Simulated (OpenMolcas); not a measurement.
Run report: CH$_{5}$FOSi, excited-state calculation (part 1 of 4)

- system: CH$_{5}$FOSi, SMILES CO[SiH2]F
- method: CASSCF/ANO-L-VDZP (OpenMolcas 26.06)

The geometry comes from this level: PBE0-D4/def2-TZVP.

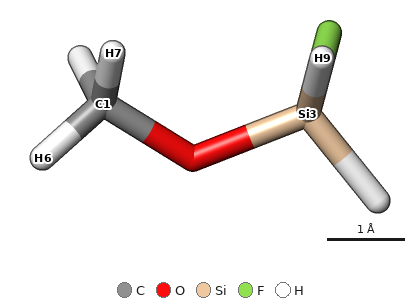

Figure 1. The input geometry (stick view, seen at a tilt; atoms are numbered from 1 in the order of the input).

**Input file**
```
* CH5FOSi CASSCF

&GATEWAY
 Coord=input.xyz
 Basis=ANO-L-VDZP
 Group=NoSym
 RICD

&SEWARD

&RASSCF
 FileOrb=$CurrDir/step2.RasOrb
 Spin=1
 Nactel=6 0 0
 Inactive=18
 Ras2=6
 CIRoot=2 2 1
 OrbListing=Few

&RASSI
 NrOfJobIphs=1 all
```

**File input.xyz**
```
9

C     -0.280200     1.150700    -0.688400
O     -0.743600    -0.064200    -0.138000
Si     0.168900    -1.127700     0.679900
F      1.202000    -1.865200    -0.290100
H      0.189600     0.979000    -1.660800
H     -1.135900     1.813600    -0.823000
H      0.443400     1.643500    -0.029000
H     -0.748200    -2.141700     1.231900
H      0.992400    -0.434200     1.700300
```

Launched with:
```bash
export MOLCAS_MEM=1860
pymolcas step12.input > step12.log
```

**Log**
```
--- Start Module: gateway ---

                                              &GATEWAY

                       available to each process: 1.9 GB of memory, 1 thread

++    Symmetry information:
      ---------------------

                    Character Table for C1

                             E
                    a        1  x, y, xy, Rz, z, xz, Ry, yz, Rx, I
--

++    Basis set information:
      ----------------------

      Basis set label: C.ANO-L...3S2P1D.

      Electronic valence basis set:
      ------------------
      Associated Effective Charge   6.000000 au
      Associated Actual Charge      6.000000 au
      Nuclear Model: Point charge

      Shell  nPrim  nBasis  Cartesian Spherical Contaminant
         s      14       3        X
         p       9       2        X
         d       4       1                 X

      Basis set label: O.ANO-L...3S2P1D.

      Electronic valence basis set:
      ------------------
      Associated Effective Charge   8.000000 au
      Associated Actual Charge      8.000000 au
      Nuclear Model: Point charge

      Shell  nPrim  nBasis  Cartesian Spherical Contaminant
         s      14       3        X
         p       9       2        X
         d       4       1                 X

      Basis set label: SI.ANO-L...4S3P1D.

      Electronic valence basis set:
      ------------------
      Associated Effective Charge  14.000000 au
      Associated Actual Charge     14.000000 au
      Nuclear Model: Point charge

      Shell  nPrim  nBasis  Cartesian Spherical Contaminant
         s      17       4        X
         p      12       3        X
         d       5       1                 X

      Basis set label: F.ANO-L...3S2P1D.

      Electronic valence basis set:
      ------------------
      Associated Effective Charge   9.000000 au
      Associated Actual Charge      9.000000 au
      Nuclear Model: Point charge

      Shell  nPrim  nBasis  Cartesian Spherical Contaminant
         s      14       3        X
         p       9       2        X
         d       4       1                 X

      Basis set label: H.ANO-L...2S1P.

      Electronic valence basis set:
      ------------------
      Associated Effective Charge   1.000000 au
      Associated Actual Charge      1.000000 au
      Nuclear Model: Point charge

      Shell  nPrim  nBasis  Cartesian Spherical Contaminant
         s       8       2        X
         p       4       1        X
--

++    Molecular structure info:
      -------------------------

                    ************************************************
                    **** Cartesian Coordinates / bohr, angstrom ****
                    ************************************************

     Center  Label                x              y              z                     x              y              z
        1      C1              -0.529501       2.174508      -1.300887             -0.280200       1.150700      -0.688400
        2      O2              -1.405200      -0.121320      -0.260782             -0.743600      -0.064200      -0.138000
        3      SI3              0.319175      -2.131044       1.284825              0.168900      -1.127700       0.679900
        4      F4               2.271451      -3.524717      -0.548210              1.202000      -1.865200      -0.290100
        5      H5               0.358292       1.850042      -3.138457              0.189600       0.979000      -1.660800
        6      H6              -2.146540       3.427207      -1.555245             -1.135900       1.813600      -0.823000
        7      H7               0.837905       3.105765      -0.054802              0.443400       1.643500      -0.029000
        8      H8              -1.413893      -4.047226       2.327954             -0.748200      -2.141700       1.231900
        9      H9               1.875364      -0.820519       3.213101              0.992400      -0.434200       1.700300

                    ***************************************
                    *    InterNuclear Distances / bohr    *
                    ***************************************

               1 C1            2 O2            3 SI3           4 F4            5 H5            6 H6
    1 C1       0.000000
    2 O2       2.668238        0.000000
    3 SI3      5.093519        3.066164        0.000000
    4 F4       6.394765        5.018315        3.018894        0.000000
    5 H5       2.066426        3.908604        5.951134        6.265588        0.000000
    6 H6       2.061254        3.849320        6.711177        8.298314        3.356813        0.000000
    7 H7       2.071175        3.935483        5.430272        6.801603        3.363896        3.355825
    8 H8       7.256763        4.702592        2.786287        4.703944        8.234079        8.454771
    9 H9       5.927028        4.828959        2.803115        4.649412        7.055189        7.546921

               7 H7            8 H8            9 H9
    7 H7       0.000000
    8 H8       7.868507        0.000000
    9 H9       5.212602        4.691944        0.000000

                    *******************************************
                    *    InterNuclear Distances / angstrom    *
                    *******************************************

               1 C1            2 O2            3 SI3           4 F4            5 H5            6 H6
    1 C1       0.000000
    2 O2       1.411971        0.000000
    3 SI3      2.695374        1.622544        0.000000
    4 F4       3.383964        2.655578        1.597530        0.000000
    5 H5       1.093506        2.068344        3.149205        3.315606        0.000000
    6 H6       1.090769        2.036973        3.551402        4.391279        1.776349        0.000000
    7 H7       1.096019        2.082568        2.873576        3.599253        1.780097        1.775826
    8 H8       3.840114        2.488504        1.474440        2.489220        4.357287        4.474072
    9 H9       3.136448        2.555375        1.483344        2.460363        3.733445        3.993659

               7 H7            8 H8            9 H9
    7 H7       0.000000
    8 H8       4.163835        0.000000
    9 H9       2.758390        2.482870        0.000000

                    **************************************
                    *    Valence Bond Angles / degree    *
                    **************************************
                          Atom centers                 Phi
                      2 O2       1 C1       5 H5       110.64
                      2 O2       1 C1       6 H6       108.27
                      2 O2       1 C1       7 H7       111.66
                      5 H5       1 C1       6 H6       108.83
                      5 H5       1 C1       7 H7       108.78
                      6 H6       1 C1       7 H7       108.60
                      8 H8       3 SI3      9 H9       114.16
--

            Nuclear Potential Energy            182.27197451 au

--- Stop Module: gateway /rc=_RC_ALL_IS_WELL_ ---

--- Start Module: seward ---

                                              &SEWARD

                       available to each process: 1.9 GB of memory, 1 thread

               SEWARD will generate:
                  Multipole Moment integrals up to order  2
                  Kinetic Energy integrals
                  Nuclear Attraction integrals (point charge)
                  One-Electron Hamiltonian integrals
                  Velocity integrals
                  Orbital angular momentum around (  0.2845  -1.2360   0.0818 )
                  Velocity quadrupole around (  0.2845  -1.2360   0.0818 )
                  RI decomposed two-electron repulsion integrals stored Cholesky style
                   - acCD auxiliary basis
                   - CD Threshold:   1.00E-04

                   Integrals are discarded if absolute value <: 1.00E-14
                   Integral cutoff threshold is set to       <: 1.00E-16

            Nuclear Potential Energy            182.27197451 au

      Basis set specifications :
      Symmetry species         a
      Basis functions           85

--- Stop Module: seward /rc=_RC_ALL_IS_WELL_ ---
--- Module seward spent 1 second ---

--- Start Module: rasscf ---

                                              &RASSCF

                       available to each process: 1.9 GB of memory, 1 thread

      Header of the ONEINT file:
      --------------------------

      OrdInt status: non-squared

      Cartesian coordinates in angstrom:
      -----------------------------------------------------
      No.  Label        X            Y            Z
      -----------------------------------------------------
       1   C1        -0.28020000   1.15070000  -0.68840000
       2   O2        -0.74360000  -0.06420000  -0.13800000
       3   SI3        0.16890000  -1.12770000   0.67990000
       4   F4         1.20200000  -1.86520000  -0.29010000
       5   H5         0.18960000   0.97900000  -1.66080000
       6   H6        -1.13590000   1.81360000  -0.82300000
       7   H7         0.44340000   1.64350000  -0.02900000
       8   H8        -0.74820000  -2.14170000   1.23190000
       9   H9         0.99240000  -0.43420000   1.70030000
      -----------------------------------------------------
      Nuclear repulsion energy =  182.27197451

++    Wave function specifications:
      -----------------------------

      Number of closed shell electrons          36
      Number of electrons in active shells       6
      Max number of holes in RAS1 space          0
      Max nr of electrons in RAS3 space          0
      Number of inactive orbitals               18
      Number of active orbitals                  6
      Number of secondary orbitals              61
      Spin quantum number                      0.0
      State symmetry                             1
--

++    Orbital specifications:
      -----------------------

      Symmetry species                           1
                                                 a
      Frozen orbitals                            0
      Inactive orbitals                         18
      Active orbitals                            6
      RAS1 orbitals                              0
      RAS2 orbitals                              6
      RAS3 orbitals                              0
      Secondary orbitals                        61
      Deleted orbitals                           0
      Number of basis functions                 85
--

++    CI expansion specifications:
      ----------------------------

      Number of CSFs                           175
      Number of spin combinations              210
      Number of determinants                   400
      Number of root(s) required                 2
      Root chosen for geometry opt.              2
      CI roots used                              1     2
      weights                                0.500 0.500
      highest root included in the CI            2
      max. size of the explicit Hamiltonian    175
--

++    Optimization specifications:
      ----------------------------

      RASSCF algorithm: LK RI/DF
      Maximum number of macro iterations       200
      Maximum number of SX iterations          100
      Threshold for RASSCF energy            1.000E-08
      Threshold for max MO rotation          1.000E-01
      Threshold for max BLB element          1.000E-04
      Level shift parameter                  5.000E-01
      Make Quasi-Newton update
--

      The MO-coefficients are taken from the file:
      step2.RasOrb
      Title: RASSCF average (pseudo-natural) orbitals

      Total molecular charge    0.00

      ************************************************************************************************************************
      *                                            Wave function control section                                             *
      ************************************************************************************************************************

                                         RASSCF iterations: Energy and convergence statistics
                                         ----------------------------------------------------

          iter iter root      energy       change     param      element    value   shift minimum  type update hh:mm:ss
 Nr of preliminary CI iterations:   1
        1   1    4    0  -504.06642757    0.00E+00   3.00E-05   19  31 1 -6.57E-06   0.19   0.00    SX    NO    0:00:00
        2   1    4    0  -504.06642757   -2.69E-09   2.13E-05   23  27 1  5.42E-06   0.19   0.00    SX    NO    0:00:00
        3   1    4    0  -504.06642757   -1.49E-09  -1.90E-05   23  27 1  5.17E-06   0.19   0.00    SX    NO    0:00:00
        4   1    4    0  -504.06642758   -1.03E-09  -1.81E-05   23  27 1  4.91E-06   0.19   0.00    SX    NO    0:00:00
      Convergence after  4 iterations
        5   1    4    0  -504.06642758   -7.84E-10  -1.81E-05   23  27 1  4.64E-06   0.19   0.00    SX    NO    0:00:00

      ************************************************************************************************************************
                                                      Wave function printout:
                       occupation of active orbitals, and spin coupling of open shells (u,d: Spin up or down)
      ************************************************************************************************************************

      Note: transformation to natural orbitals
      has been made, which may change the order of the CSFs.

      printout of CI-coefficients larger than  0.05 for root  1
      energy=    -504.224324
      conf/sym  111111     Coeff  Weight
             1  222000  -0.98541 0.97103
             7  2u200d  -0.07326 0.00537
             8  u22d00  -0.05133 0.00264
            34  202002   0.06386 0.00408
            38  ud2u0d   0.05143 0.00265
            41  022200   0.08706 0.00758
            54  uu2d0d  -0.05220 0.00272

      printout of CI-coefficients larger than  0.05 for root  2
      energy=    -503.908532
      conf/sym  111111     Coeff  Weight
             6  2u20d0   0.98174 0.96382
            21  2ud0ud  -0.06503 0.00423
            33  2020ud  -0.09118 0.00831
            36  ud2ud0  -0.05343 0.00286
            50  u2udd0   0.06450 0.00416
           112  0u22d0   0.08303 0.00689

      Natural orbitals and occupation numbers for root  1
      sym 1:   1.976334   1.980020   1.999778   0.024010   0.000114   0.019745

      Natural orbitals and occupation numbers for root  2
      sym 1:   1.973525   0.985387   1.984846   0.026632   1.019246   0.010364

      ************************************************************************************************************************
      *                                                    Final results                                                     *
      ************************************************************************************************************************

++    Final optimization conditions:
      ------------------------------

      Average CI energy                            -504.06642758
      RASSCF energy for state  2                   -503.90853164
      Super-CI energy                                -0.00000000
      RASSCF energy change                           -0.00000000
      Max change in MO coefficients               2.393E-05
      Max non-diagonal density matrix element    -1.805E-05
      Maximum BLB matrix element                  4.645E-06
      (orbital pair  23,  27 in symmetry   1)
      Norm of electronic gradient            1.364E-01
--

      Final state energy(ies):
      ------------------------

::    RASSCF root number  1 Total energy:   -504.22432352
::    RASSCF root number  2 Total energy:   -503.90853164

++    Molecular orbitals:
      -------------------

      Pseudonatural active orbitals and approximate occupation numbers

      Molecular orbitals for symmetry species 1: a

      Orbital                 1         2         3         4         5         6         7         8         9        10
      Energy           -68.8885  -26.2900  -20.6629  -11.3243   -6.2322   -4.3399   -4.3379   -4.3364   -1.6108   -1.3455
      Occ. No.           2.0000    2.0000    2.0000    2.0000    2.0000    2.0000    2.0000    2.0000    2.0000    2.0000
```

Run time: the OpenMolcas run behind this (9 atoms in its input) took 3.9 s (wall time) on one thread of Intel Xeon 6975P-C (Granite Rapids). The host was shared with other jobs.
